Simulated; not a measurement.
**Tl2MoBr6 (started from the K2PtCl6 type) (Fm-3m): how robust is the cRPA U?**

Wanted: the sensitivity and cost of U and J for Tl2MoBr6 (started from the K2PtCl6 type) (Fm-3m).

Program: an electronic-structure code. Level of theory: constrained RPA on LDA, plane waves, PAW. Results are calculated unless marked as measured.

The structure was built from a prototype and need not be the compound's stable phase.

### Step 1. Starting point

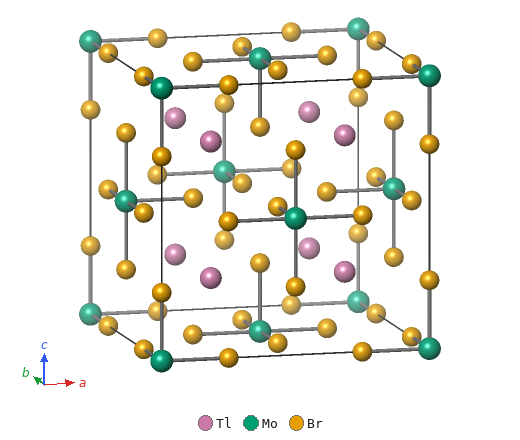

The cell as given, slightly off an axis (thallium pink, molybdenum teal, bromine orange). This picture shows the conventional cell, with its axes. Some periodic images of atoms are drawn too.

The structure was relaxed with LDA. The structure type comes from a generator and need not be one that this composition takes. The structure was generated from a model, not taken from a measurement. The runs that relaxed it are not among those shown. The program's search for lower electronic states was switched off, so nothing shows that the state found is the lowest. Spin-orbit coupling is left out unless a step names it. The default PAW set here is soft_2. Its files were made with PBE.

### Step 2. Base: Mo t2g, bands v1 to c2, 2×2×2 mesh, medium accuracy

Constrained RPA screens the interaction with every transition except those inside the target bands, which a later many-body model would treat itself.

File input.yaml:

```yaml
crystal:
  lattice:
    - [0.0, 4.94866847, 4.94866847]
    - [4.94866847, 0.0, 4.94866847]
    - [4.94866847, 4.94866847, 0.0]
  atoms:
    - { symbol: Tl, position: [0.25, 0.25, 0.25] }
    - { symbol: Tl, position: [0.75, 0.75, 0.75] }
    - { symbol: Mo, position: [0.0, 0.0, 0.0] }
    - { symbol: Br, position: [0.2505093822, 0.2505093822, 0.7494906178] }
    - { symbol: Br, position: [0.7494906178, 0.7494906178, 0.2505093822] }
    - { symbol: Br, position: [0.2505093822, 0.7494906178, 0.2505093822] }
    - { symbol: Br, position: [0.7494906178, 0.2505093822, 0.7494906178] }
    - { symbol: Br, position: [0.7494906178, 0.2505093822, 0.2505093822] }
    - { symbol: Br, position: [0.2505093822, 0.7494906178, 0.7494906178] }
kpoints:
  mp_grid: { grid: [4, 4, 4] }
hamiltonian:
  xc: lda
scf:
  occupations: { method: gaussian, width: 0.08 }
  n_extra_bands: 19
  max_iter: 150
  lower_state_search: "off"
output:
  crpa:
    kmesh: [2, 2, 2]
    target_bands: [v1, c2]
    projections: [{ species: Mo, l: d, shell: 4, orbitals: [dxz, dyz, dxy] }]
  local_orbitals:
    kmesh: [4, 4, 4]
    orbitals: [{ species: Mo, l: d, shell: 4, orbitals: [dxz, dyz, dxy] }]
    window: { bands: [v1, c2] }
    seedname: lo
```

The run is started by

```bash
$ dft run input.yaml --threads 4 --pin off --max-ram 14745MiB --backend cpu --events-out ev --progress --plain --runs-dir out
```

Numbers of over 12 decimals in the logs are rounded to 6 here.

Log:

```text
scf.n_extra_bands = 19 over 41 filled bands (N_el = 82.0): the run solves 60 bands
Engine: dft, aarch64-unknown-linux-gnu
Pseudopotentials: kind: paw
Pseudopotential: Tl, paw, valence charge 13, recommended cutoff 420 eV (normal), Tl.paw
Pseudopotential: Mo, paw, valence charge 14, recommended cutoff 420 eV (normal), Mo.paw
Pseudopotential: Br, paw, valence charge 7, recommended cutoff 420 eV (normal), Br.paw
Functional definition: SPW92
  exchange = slater_x
  correlation = pw_c
Crystal: 9 atoms, lattice volume = 242.379 Å³
Basis set: ecut = 420 eV, 4693 PW (Γ)
Bands: 60, of which v1, the nominal top of the filled ones, is band 41 counted from 1 (40 counted from 0)
Symmetry: 48 space group operations
Space group: Fm-3m (ITA 225), of the structure as read, at distance tolerance 6.2e-5 Å
k-points: 8 of 64
Non-local potential: Tl, projectors of the file, l = 0: 2, l = 1: 2, l = 2: 2, l = 3: 1
Non-local potential: Mo, projectors of the file, l = 0: 3, l = 1: 2, l = 2: 2, l = 3: 1
Non-local potential: Br, projectors of the file, l = 0: 2, l = 1: 2, l = 2: 2
PAW form: soft (Blöchl's): semilocal exchange-correlation on the pseudo side does not see the compensation charge
PAW frozen core: Tl, regenerated for the run's functional, and the local potential with it (the file was generated under x = pbe(κ = 0.804, μ = 0.219515), c = pbe(β = 0.066725))
PAW frozen core: Mo, regenerated for the run's functional, and the local potential with it (the file was generated under x = pbe(κ = 0.804, μ = 0.219515), c = pbe(β = 0.066725))
PAW frozen core: Br, regenerated for the run's functional, and the local potential with it (the file was generated under x = pbe(κ = 0.804, μ = 0.219515), c = pbe(β = 0.066725))
PAW one-centre angular grid: Tl, 590 points (default); XC on 64 Gauss nodes
PAW one-centre angular grid: Mo, 590 points (default); XC on 64 Gauss nodes
PAW one-centre angular grid: Br, 110 points (default); XC on 64 Gauss nodes
Initial density: superposition of atomic densities (neutral atoms: chi_scale 0, normalization atom), corrected by the library's trained network
Initial wavefunctions: pseudopotential atomic-orbital guess
Functional: x = slater, c = lda
SCF iter   1: F=—  HF=-43304.540083 eV  |F-HF|=—  |Δ(HF+E_count)|=         —  Δρ=4.29e-3  dr2=2.94e-2  ethr=1.77e-3  ⟨swp⟩=7.2  Hψ=2185  notcnv=0  defer=62
preconditioner: auto → Kerker (q_TF=auto, 2.277 Å⁻¹)  [metal: Δε(μ)=0.026 eV  Ē_g=12.452 eV  σ=0.080 eV  W_gap=0.18  n_scr=58 (ndim 8)  ℏωp=20.5 eV  f_vac=0.002  D(μ)=11.41/eV (n_scr^D=112)]
SCF iter   2: F=—  HF=-43304.540650 eV  |F-HF|=—  |Δ(HF+E_count)|=   5.67e-4  Δρ=2.38e-3  dr2=9.74e-3  ethr=3.58e-5  ⟨swp⟩=2.1  Hψ=830  notcnv=0  defer=69
[...]
SCF iter   6: F=—  HF=-43304.538450 eV  |F-HF|=—  |Δ(HF+E_count)|=   3.43e-6  Δρ=1.26e-5  dr2=8.26e-7  ethr=1.49e-8  ⟨swp⟩=2.1  Hψ=588  notcnv=0  defer=69
SCF iter   7: F=—  HF=-43304.538449 eV  |F-HF|=—  |Δ(HF+E_count)|=   2.95e-7  Δρ=3.65e-6  dr2=1.11e-7  ethr=1.01e-9  ⟨swp⟩=2.4  Hψ=685  notcnv=0  defer=69
SCF iter   8: F=-43304.538449 eV  HF=-43304.538449 eV  |F-HF|=1.22e-8  |Δ(HF+E_count)|=   1.50e-8  Δρ=1.50e-6  dr2=2.17e-8  ethr=1.22e-10  ⟨swp⟩=12.9  Hψ=2006  notcnv=0
SCF 1 converged in 8 iterations: F = -43304.538449 eV  dr2 = 2.17e-8
[...]
NSCF: frozen V_eff on 11 k-points
NSCF: frozen V_eff on 3 k-points
[...]
cRPA screening: q 1/8
cRPA screening: q 2/8
cRPA screening: q 6/8 (q-point 4)
SCF converged after 8 iterations
Free energy (F): -43304.538449 eV
Harris-Foulkes:  -43304.538449 eV  (|F-HF|=1.22e-8)
Internal energy: -43304.501953 eV  (E = F + TS)
E sigma→0 (E₀):  -43304.520201 eV
Entropy (-TS):   -0.036497 eV (-4.055 meV/atom)
Fermi energy:    6.720815 eV
--- Per-component energies (eV) ---
  E_band       = -333.738891
  E_kinetic    = 1908.214248
  E_local      = -4933.297211  (includes V_loc(G=0)·N_el)
  E_nonlocal   = 1224.099661
  E_hartree    = 1686.962487
  E_xc         = -2206.720359
  E_vxc        = -1142.378569  (∫ρ·V_xc dr)
  E_paw        = -35786.642324  (= ΣΔE_a)
  E_vpaw       = -764.297779  (= ΣTr[D̂ρ^β])
  E_aug_tail   = 0.000111  (compensation charges beyond the density's cutoff)
  E_ewald      = -5198.547329
  E_core_change = 1.428762  (= ΣΔE_core)
  E_smearing   = -0.036497  (= −TS)
  E_closure    = -0.000000  (closes the sum)
  Σ components = -43304.538449   (vs F -43304.538449, Δ=0.00e0)
--- Band table (eV; the first three rows and the last of 8) ---
  k-point 0: bands = [... 37 lower, 5.3799, 5.3799, 5.3799, 6.2550, 6.2550, 6.2550, 10.0377, 10.0377, ... 15 higher]
  k-point 1: bands = [... 37 lower, 5.0781, 5.0781, 5.1794, 6.5223, 6.5223, 6.5383, 9.7127, 9.7127, ... 15 higher]
  k-point 2: bands = [... 37 lower, 4.7999, 4.9722, 4.9722, 6.7122, 6.7122, 6.8201, 8.8785, 9.0789, ... 15 higher]
  k-point 7: bands = [... 37 lower, 4.5624, 4.8584, 4.8584, 6.9870, 6.9870, 7.2212, 8.8252, 9.2608, ... 15 higher]
--- cRPA (band scheme, projected local orbitals): target bands 41..43 (1-based), 3 Wannier function(s), 2×2×2 mesh, 86 bands' worth read of 91 solved, ecut_chi 136.0 eV, v(q+G=0) probe_charge, pair densities all_electron ---
  bands read: the sum over 86 bands ends inside a degenerate multiplet in 5 slots, whose members it reads at an even weight; the widest, k=0: bands 85 to 87 (counted from 1) at 2/3 each
  χ-basis size per q: N_G = 846..893
  window electrons = 2.0000, filled by tetrahedron_uncorrected; constrained ε̄⁻¹(q = 0, 0) head = 0.117416; min gauge Gram eig = 0.5975
  Kanamori averages over each shell's own Wannier functions (sites counted from 0, functions from 1):
    Site 2, 4D, 3 of 5 d orbitals (Wannier functions 1, 2, 3; wannier90's mr 2, 3, 5):
      screened: U = 1.9225 eV, U' = 1.4193 eV, J = 0.2245 eV
      screened, to within: U = 4.2e-3 eV, U' = 4.2e-3 eV, J = 5.0e-4 eV
      bare: V = 9.9709 eV, V' = 9.2238 eV, J = 0.3306 eV
  Hermiticity witness max|P − P†| over intra, direct and exchange elements: 8.88e-15 eV (screened), 2.12e-27 eV (bare)
  Reality witness max|Im| over intra, direct and exchange elements: 1.09e-19 eV (screened), 7.66e-19 eV (bare)
```

It took 27 s on 4 threads of Arm Neoverse V1, shared host; peak memory 1.1 GiB.

Reading the cycles: dr2 is the Hartree energy of the density residual (eV), the measure of convergence; HF is the Harris–Foulkes estimate of the energy, which meets the free energy F at convergence.

This step gave:

| Item | Value |
| --- | --- |
| U | 1.923 eV |
| U prime (inter-orbital) | 1.419 eV |
| J | 0.2245 eV |
| bare V | 9.971 eV |
| bare J | 0.3306 eV |
| stated bound on U | 0.004132 eV |
| U over bare V | 0.1928 |
| electrons in the window | 2.000 |
| head of the constrained inverse dielectric matrix | 0.1174 |
| least eigenvalue of the projection's overlap | 0.5975 |
| target functions | 3 |
| bands in the sums | 86 |
| r.m.s. miss of the model bands | 0.005116 eV |
| width of the target bands | 0.9728 eV |
| weight of the projected orbitals in the window | 0.6908 |

On the Mo t2g shell, screening brings the on-site interaction from 10.0 eV down to U = 1.92 eV.

### Step 3. Changed: 4×4×4 mesh

input.yaml: that of step 2 with these lines changed.

```diff
@@ -26,9 +26,4 @@
   crpa:
-    kmesh: [2, 2, 2]
+    kmesh: [4, 4, 4]
     target_bands: [v1, c2]
     projections: [{ species: Mo, l: d, shell: 4, orbitals: [dxz, dyz, dxy] }]
-  local_orbitals:
-    kmesh: [4, 4, 4]
-    orbitals: [{ species: Mo, l: d, shell: 4, orbitals: [dxz, dyz, dxy] }]
-    window: { bands: [v1, c2] }
-    seedname: lo
```

Log:

```text
[...]
Crystal: 9 atoms, lattice volume = 242.379 Å³
Basis set: ecut = 420 eV, 4693 PW (Γ)
Bands: 60, of which v1, the nominal top of the filled ones, is band 41 counted from 1 (40 counted from 0)
Symmetry: 48 space group operations
[...]
k-points: 8 of 64
[...]
SCF iter   1: F=—  HF=-43304.540083 eV  |F-HF|=—  |Δ(HF+E_count)|=         —  Δρ=4.29e-3  dr2=2.94e-2  ethr=1.77e-3  ⟨swp⟩=7.2  Hψ=2185  notcnv=0  defer=62
[...]
SCF iter   8: F=-43304.538449 eV  HF=-43304.538449 eV  |F-HF|=1.22e-8  |Δ(HF+E_count)|=   1.50e-8  Δρ=1.50e-6  dr2=2.17e-8  ethr=1.22e-10  ⟨swp⟩=12.9  Hψ=2006  notcnv=0
SCF 1 converged in 8 iterations: F = -43304.538449 eV  dr2 = 2.17e-8
[...]
NSCF: frozen V_eff on 8 k-points
[...]
cRPA screening: q 1/64
cRPA screening: q 2/64
cRPA screening: q 10/64 (q-point 3)
cRPA screening: q 14/64 (q-point 6)
cRPA screening: q 20/64 (q-point 7)
cRPA screening: q 44/64 (q-point 8)
cRPA screening: q 56/64 (q-point 11)
cRPA screening: q 59/64 (q-point 28)
SCF converged after 8 iterations
Free energy (F): -43304.538449 eV
[...]
Internal energy: -43304.501953 eV  (E = F + TS)
E sigma→0 (E₀):  -43304.520201 eV
Entropy (-TS):   -0.036497 eV (-4.055 meV/atom)
Fermi energy:    6.720815 eV
[...]
--- Band table (eV; the first three rows and the last of 8) ---
  k-point 0: bands = [... 37 lower, 5.3799, 5.3799, 5.3799, 6.2550, 6.2550, 6.2550, 10.0377, 10.0377, ... 15 higher]
  k-point 1: bands = [... 37 lower, 5.0781, 5.0781, 5.1794, 6.5223, 6.5223, 6.5383, 9.7127, 9.7127, ... 15 higher]
  k-point 2: bands = [... 37 lower, 4.7999, 4.9722, 4.9722, 6.7122, 6.7122, 6.8201, 8.8785, 9.0789, ... 15 higher]
  k-point 7: bands = [... 37 lower, 4.5624, 4.8584, 4.8584, 6.9870, 6.9870, 7.2212, 8.8252, 9.2608, ... 15 higher]
[...]
χ-basis size per q: N_G = 846..893
[...]
Site 2, 4D, 3 of 5 d orbitals (Wannier functions 1, 2, 3; wannier90's mr 2, 3, 5):
      screened: U = 1.9522 eV, U' = 1.4615 eV, J = 0.2194 eV
      screened, to within: U = 4.3e-3 eV, U' = 4.3e-3 eV, J = 5.0e-4 eV
      bare: V = 9.6934 eV, V' = 8.9562 eV, J = 0.3248 eV
[...]
```

Elapsed: 2.9 min, on 4 threads; peak memory 1.6 GiB; 11 min of CPU time.

This step gave:

* U: 1.952 eV
* U prime (inter-orbital): 1.462 eV
* J: 0.2194 eV
* bare V: 9.693 eV
* bare J: 0.3248 eV
* stated bound on U: 0.004275 eV
* U over bare V: 0.2014
* electrons in the window: 2.000
* head of the constrained inverse dielectric matrix: 0.1663
* least eigenvalue of the projection's overlap: 0.5975
* target functions: 3
* bands in the sums: 86
* width of the target bands: 0.9728 eV
* weight of the projected orbitals in the window: 0.6908

On the Mo t2g shell, screening brings the on-site interaction from 9.7 eV down to U = 1.95 eV.

### Step 4. Changed: sums over states on smooth products

input.yaml: that of step 3 with these lines changed.

```diff
@@ -26,4 +26,8 @@
   crpa:
-    kmesh: [4, 4, 4]
+    kmesh: [2, 2, 2]
     target_bands: [v1, c2]
     projections: [{ species: Mo, l: d, shell: 4, orbitals: [dxz, dyz, dxy] }]
+    accuracy: sum_over_states
+    pair_densities: pseudo
+    n_empty_bands: 82
+    ecut_chi: 136
```

Log:

```text
[...]
Crystal: 9 atoms, lattice volume = 242.379 Å³
Basis set: ecut = 420 eV, 4693 PW (Γ)
Bands: 60, of which v1, the nominal top of the filled ones, is band 41 counted from 1 (40 counted from 0)
Symmetry: 48 space group operations
[...]
k-points: 8 of 64
[...]
χ-basis size per q: N_G = 846..893
[...]
U and J over all bands: no bound (output.crpa.accuracy: sum_over_states); those below are of the sums over the bands read on the sphere of ecut_chi alone
[...]
Site 2, 4D, 3 of 5 d orbitals (Wannier functions 1, 2, 3; wannier90's mr 2, 3, 5):
      screened: U = 2.0339 eV, U' = 1.4303 eV, J = 0.2655 eV
      bare: V = 9.9709 eV, V' = 9.2238 eV, J = 0.3306 eV
[...]
[key lines of the parts left out:]
SCF converged after 8 iterations
Free energy (F): -43304.538449 eV
Fermi energy:    6.720815 eV
```

The job ended after 7.7 s (4 threads; peak memory 0.71 GiB; 29 s of CPU time).

This variant gives U = 2.03 eV against 1.92 eV. It is a finite sum over empty states with no bound on its error and stays out of the table below.

### Step 5. Changed: sums over states

input.yaml: that of step 4 with these lines changed.

```diff
@@ -30,4 +30,3 @@
     accuracy: sum_over_states
-    pair_densities: pseudo
-    n_empty_bands: 82
-    ecut_chi: 136
+    n_empty_bands: 164
+    ecut_chi: 70
```

Log:

```text
[...]
Crystal: 9 atoms, lattice volume = 242.379 Å³
Basis set: ecut = 420 eV, 4693 PW (Γ)
Bands: 60, of which v1, the nominal top of the filled ones, is band 41 counted from 1 (40 counted from 0)
Symmetry: 48 space group operations
[...]
k-points: 8 of 64
[...]
k-point 2: bands = [... 37 lower, 4.7999, 4.9722, 4.9722, 6.7122, 6.7122, 6.8201, 8.8785, 9.0789, ... 15 higher]
  k-point 7: bands = [... 37 lower, 4.5624, 4.8584, 4.8584, 6.9870, 6.9870, 7.2212, 8.8252, 9.2608, ... 15 higher]
[...]
χ-basis size per q: N_G = 326..332
[...]
Site 2, 4D, 3 of 5 d orbitals (Wannier functions 1, 2, 3; wannier90's mr 2, 3, 5):
      screened: U = 1.9679 eV, U' = 1.4151 eV, J = 0.2464 eV
      bare: V = 9.9709 eV, V' = 9.2238 eV, J = 0.3306 eV
[...]
[key lines of the parts left out:]
SCF converged after 8 iterations
Free energy (F): -43304.538449 eV
Fermi energy:    6.720815 eV
```

Run time: 11 s. Hardware: 4 threads; peak memory 1.1 GiB; 42 s of CPU time.

This variant gives U = 1.97 eV against 1.92 eV. It is a finite sum over empty states with no bound on its error and stays out of the table below.

### Step 6. Changed: one k-point

input.yaml: that of step 5 with these lines changed.

```diff
@@ -26,7 +26,4 @@
   crpa:
-    kmesh: [2, 2, 2]
+    kmesh: [1, 1, 1]
     target_bands: [v1, c2]
     projections: [{ species: Mo, l: d, shell: 4, orbitals: [dxz, dyz, dxy] }]
-    accuracy: sum_over_states
-    n_empty_bands: 164
-    ecut_chi: 70
```

Log:

```text
[...]
Crystal: 9 atoms, lattice volume = 242.379 Å³
Basis set: ecut = 420 eV, 4693 PW (Γ)
Bands: 60, of which v1, the nominal top of the filled ones, is band 41 counted from 1 (40 counted from 0)
Symmetry: 48 space group operations
[...]
k-points: 8 of 64
[...]
k-point 7: bands = [... 37 lower, 4.5624, 4.8584, 4.8584, 6.9870, 6.9870, 7.2212, 8.8252, 9.2608, ... 15 higher]
[...]
χ-basis size per q: N_G = 893..893
[...]
Site 2, 4D, 3 of 5 d orbitals (Wannier functions 1, 2, 3; wannier90's mr 2, 3, 5):
      screened: U = 1.8940 eV, U' = 1.2794 eV, J = 0.2830 eV
      screened, to within: U = 6.4e-3 eV, U' = 6.4e-3 eV, J = 8.1e-4 eV
      bare: V = 11.8011 eV, V' = 10.9504 eV, J = 0.3987 eV
[...]
[key lines of the parts left out:]
SCF converged after 8 iterations
Free energy (F): -43304.538449 eV
Fermi energy:    6.720815 eV
```

It took 7.8 s on 4 threads; peak memory 0.84 GiB; 28 s of CPU time.

The run ended normally, though the input holds a fault or crude settings.

The fault put into this input: one k-point. It printed U = 1.89 eV, which is no property of the model meant.

(Continued in part 2 of 2.)

[Paths, hosts, dates, memory and timing lines, banners, echoed tables and standing remarks are left out of the program output.]

[Logs are printed without paths, hosts, clocks, repeated set-up lines and the standing remarks that a program may print on its own settings, such as how far it seeks lower states.]

[Runs of the session that timed out or met a known fault of the program may be left out.]

[Hosts, paths, dates, database ids (printed as entryN), source tags and the programs' standing remarks are cut or masked in the printed files.]
